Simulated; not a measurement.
# C₃H₄AlFO (SMILES C#[C][Al]([OH])[CH2]F): what the fields show

```xyz
10

C    -1.2066   -2.2377    1.2754
C    -0.6115   -1.4062    0.6282
Al    0.3208   -0.0931   -0.3826
O     1.3444   -0.5368   -1.6535
C     0.1809    1.8440   -0.0531
F    -0.6658    2.1129    1.0260
H    -1.7333   -2.9665    1.8492
H     1.5045   -1.4390   -1.9247
H    -0.2081    2.3797   -0.9277
H     1.1579    2.2918    0.1657
```

Geometry: PBE0-D4/def2-TZVP.

Method: RKS PBE0-D4/def2-TZVPP.

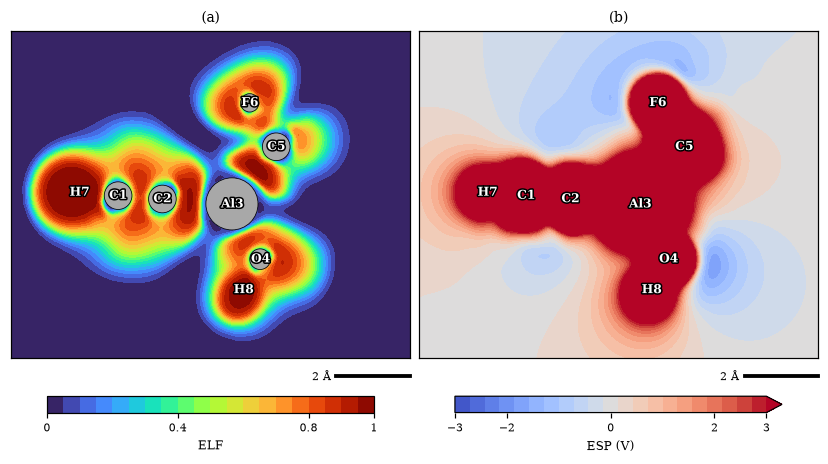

Figure 1. (a) electron localisation function; (b) electrostatic potential on the plane of atoms C2, Al3 and O4. Grey discs cover the atomic cores in the ELF map.

Interpret the plot.

Answer. The plane passes through C, Al, O, F and H nuclei. C–C (1.21 Å): the ELF peaks at about 0.85 between the atoms (a short, multiple covalent bond). C–F (1.40 Å): the ELF peaks at about 0.85 between the atoms (a polar covalent bond). Al–O (1.69 Å): the ELF peaks at about 0.85 in the valence shell of O, 0.6 Å from its nucleus, and is about 0.50 at the midpoint. C–Al (1.90 Å): the ELF peaks at about 0.95 between the atoms, as expected for a shared but strongly polarised pair. O–H (0.96 Å): the ELF climbs to about 1 towards the hydrogen, as it does in any bond to H; an ordinary covalent bond to hydrogen. The ELF also peaks beside O4 and F6, away from the bonds: lone-pair regions. In this plane, outside the dense part of the molecule, the potential is most negative (−1.8 V) near O4.

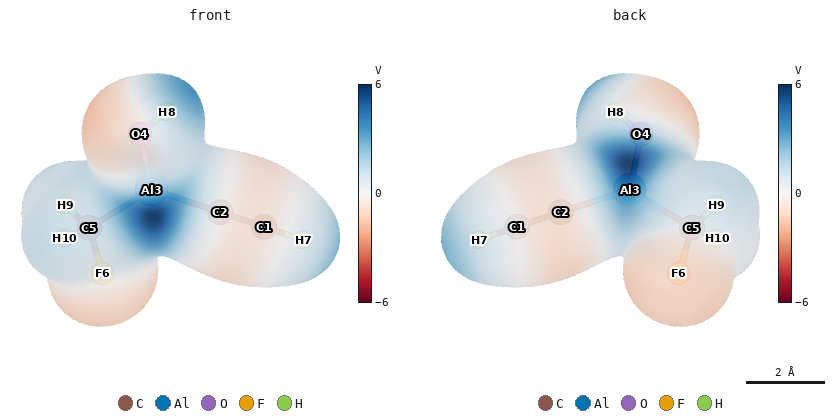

Figure 2. The molecular electrostatic potential painted on the density surface at 0.004 e/bohr³, seen from the front and from behind; the colour scale runs from red (negative) to blue (positive).

Where is the surface potential most negative and most positive?

Answer. The most negative region (about −1.5 V) lies over O4, the most positive (about +5.7 V) over Al3. O4 is a likely acceptor of a hydrogen bond.

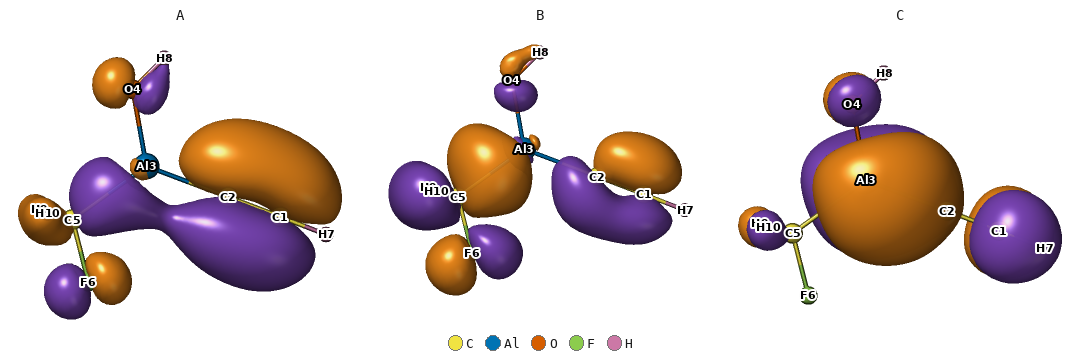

Figure 3. Three frontier orbitals at ±0.08 Å⁻³ᐟ² (orange and purple are the two phases), in no order.

Order the three orbitals by energy and name them.

Answer. A is the HOMO−1 (−8.40 eV). Its weight (Hirshfeld) is mainly on C2 (about 35 %), C1 (about 35 %), Al3 (about 10 %), F6 (about 5 %) and C5 (about 5 %); π-bonding across C2–C1. B is the HOMO (−8.08 eV). Its weight (Hirshfeld) is mainly on C5 (about 30 %), F6 (about 20 %), Al3 (about 15 %), C2 (about 10 %) and C1 (about 10 %). C is the LUMO (−1.10 eV). It lies mainly on Al3 (about 50 %), C1 (about 20 %) and C2 (about 15 %).

What is the HOMO–LUMO gap?

Answer. 6.98 eV between the orbital energies.

Cost: the PBE0-D4/def2-TZVPP single point behind this (10 atoms in its input) took 3 s of wall time on 4 threads of Arm Neoverse V2. Command: `dft run in.yaml --threads 4 --pin off --events-out ev --progress --plain --max-ram 10444MiB`. The host was shared, so the time is rough. The program was a development build.
